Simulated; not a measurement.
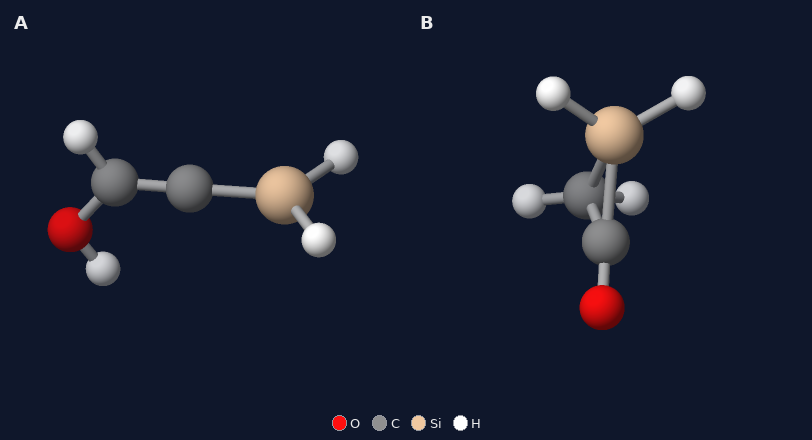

2 stationary structures of one formula. Geometries: PBE0-D4/def2-TZVP. Electronic energies: RHF-CCSD(T) (frozen core)/def2-TZVPP, without zero-point energy. No frequency run is at hand to confirm each as a minimum. Each is one conformer, not always the lowest.

### Which is lowest in energy, and by how much?

B is lowest; A lies 0.418 eV above it (Cs).

Run times: of two timed runs behind this (CCSD(T)/def2-TZVPP), the shorter took 38 s of wall time and the longer 47 s, on 2 threads of Arm Neoverse V2. Shared hosts; development build.
